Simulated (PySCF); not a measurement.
**NMR shielding calculation of C₅H₆F₃PSi**

The run: NMR shielding calculation of C₅H₆F₃PSi. Method and program: GIAO wB97X-D/pcSseg-1 NMR shielding, non-relativistic, gas phase (PySCF 2.14.0).

The geometry comes from this level: PBE0-D3(BJ)/def2-SVP. Figures and captions count atoms from 1; the log counts them from 0 in places.

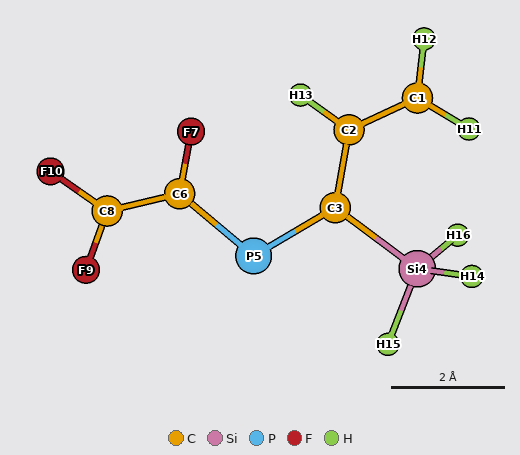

**Figure 1.** The structure (ball-and-stick view, seen at a tilt; atoms are numbered from 1 in the order of the input).

Input
```
{"job": {"kind": "nmr", "xc": "wB97X-D", "basis": "pcSseg-1", "pop": false}, "charge": 0, "multiplicity": 1}
C     -1.933348    -1.731487     0.389907
C     -0.731485    -1.126927     0.374670
C     -0.530246     0.288982     0.106783
Si    -2.028327     1.367324    -0.308596
P      0.898238     1.194479     0.074308
C      2.256201     0.087935     0.565277
F      2.092600    -1.075086     1.212960
C      3.533736     0.449125     0.336489
F      3.873154     1.553313    -0.267973
F      4.569502    -0.254584     0.692403
H     -2.869850    -1.192160     0.215476
H     -2.017923    -2.803669     0.582729
H      0.154010    -1.736949     0.563319
H     -2.990646     1.395555     0.835654
H     -1.549094     2.751545    -0.588551
H     -2.745567     0.830934    -1.505508
```

The first line tells a small driver script what to run in PySCF; the rest is the geometry in Å.

Machine: 1 CPU thread, shared host.

Launch command:
```bash
OMP_NUM_THREADS=1 python <driver script> task.json out
```

The program's output
```
coarse grid: 15656 points
cycle   1  E = -1123.9334653862  dE =  1.605e+00  |g| = 8.763e-01  |ddm| = 3.875e+00
cycle   2  E = -1123.8897121695  dE =  4.375e-02  |g| = 1.095e+00  |ddm| = 1.191e+00
cycle   3  E = -1124.0913822528  dE = -2.017e-01  |g| = 8.706e-02  |ddm| = 6.714e-01
cycle   4  E = -1124.0930194886  dE = -1.637e-03  |g| = 5.297e-02  |ddm| = 1.363e-01
cycle   5  E = -1124.0937736950  dE = -7.542e-04  |g| = 1.721e-02  |ddm| = 6.982e-02
cycle   6  E = -1124.0938761136  dE = -1.024e-04  |g| = 5.281e-03  |ddm| = 2.304e-02
cycle   7  E = -1124.0938941455  dE = -1.803e-05  |g| = 1.672e-03  |ddm| = 1.272e-02
cycle   8  E = -1124.0938970274  dE = -2.882e-06  |g| = 1.037e-03  |ddm| = 5.272e-03
final grid: 146936 points
cycle   9  E = -1124.1789474275  dE = -1.625e-04  |g| = 8.591e-03  |ddm| = 4.370e-02
cycle  10  E = -1124.1789486119  dE = -1.184e-06  |g| = 8.766e-03  |ddm| = 1.359e-02
cycle  11  E = -1124.1789596484  dE = -1.104e-05  |g| = 1.114e-03  |ddm| = 5.514e-03
cycle  12  E = -1124.1789598983  dE = -2.500e-07  |g| = 4.420e-04  |ddm| = 1.471e-03
cycle  13  E = -1124.1789599554  dE = -5.704e-08  |g| = 1.525e-04  |ddm| = 6.723e-04
cycle  14  E = -1124.1789599621  dE = -6.698e-09  |g| = 4.582e-05  |ddm| = 2.630e-04
cycle  15  E = -1124.1789599632  dE = -1.189e-09  |g| = 1.817e-05  |ddm| = 1.176e-04
cycle  16  E = -1124.1789599635  dE = -2.228e-10  |g| = 7.026e-06  |ddm| = 7.007e-05
```

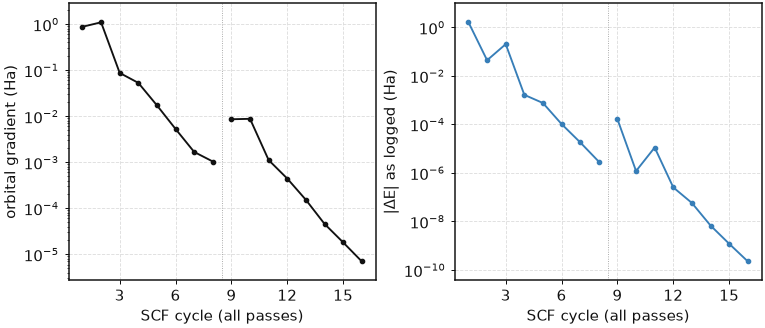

**Figure 2.** Convergence of the self-consistent field: orbital gradient and size of the energy change against the SCF cycle. The dotted line marks the change from a coarse to the final integration grid. The first 8 cycles use a coarse grid, the final grid takes over at cycle 9, and the field converges after 16 cycles in all.

```
converged SCF energy = -1124.1789599635

GIAO shielding tensors (ppm)
atom      isotropic    diamagn.    paramagn.     s11        s22        s33       span
  0 C       55.912     256.234    -200.322    -41.759     53.733    155.761    197.520
  1 C       39.358     253.706    -214.349    -78.336     36.421    159.988    238.323
  2 C       -4.802     266.463    -271.265   -171.254    -14.679    171.527    342.781
  3 Si     419.216     880.038    -460.821    386.466    412.879    458.305     71.839
  4 P       73.580     968.784    -895.204   -251.954     93.520    379.174    631.128
  5 C       38.921     258.122    -219.201      8.437     32.387     75.938     67.501
  6 F      365.744     475.732    -109.987    272.970    393.818    430.445    157.476
  7 C       14.847     252.993    -238.146    -60.423     45.083     59.881    120.303
  8 F      288.313     473.461    -185.148    273.844    280.392    310.702     36.858
  9 F      265.581     468.201    -202.620    219.946    273.920    302.878     82.932
 10 H       25.790      31.529      -5.740     23.547     24.065     29.757      6.209
 11 H       25.739      29.132      -3.394     24.131     24.499     28.586      4.454
 12 H       23.313      32.865      -9.552     18.550     20.791     30.600     12.050
 13 H       26.859      28.525      -1.666     23.902     25.024     31.651      7.749
 14 H       27.063      28.237      -1.174     23.552     26.925     30.712      7.160
 15 H       26.892      28.841      -1.949     23.911     25.130     31.635      7.723
```

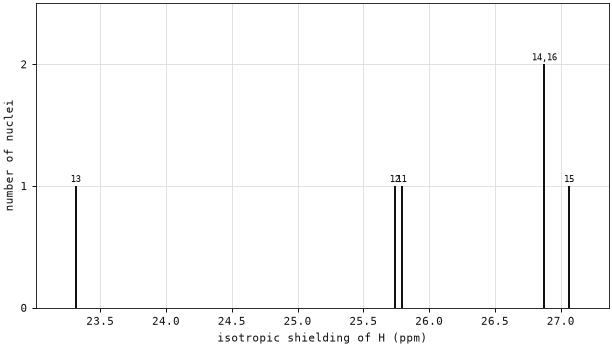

**Figure 3.** Isotropic shieldings of the hydrogen nuclei in this fixed geometry, labelled by atom number; shielding grows to the right, so chemical shift grows to the left. The least shielded is H13 (23.3 ppm), the most shielded H15 (27.1 ppm).

Summary

- outcome: converged
- total energy: −1124.178960 hartree
- HOMO: −8.41 eV
- LUMO: −1.08 eV
- dipole moment: 0.92 D
- isotropic shielding, C: −4.8 to 55.9 ppm
- isotropic shielding, Si: 419.2 ppm
- isotropic shielding, P: 73.6 ppm
- isotropic shielding, F: 265.6 to 365.7 ppm
- isotropic shielding, H: 23.3 to 27.1 ppm
- wall time: 49 s
- peak memory: 1.1 GiB

Hardware used: one thread of Arm Neoverse V1. The machine was shared with other jobs.
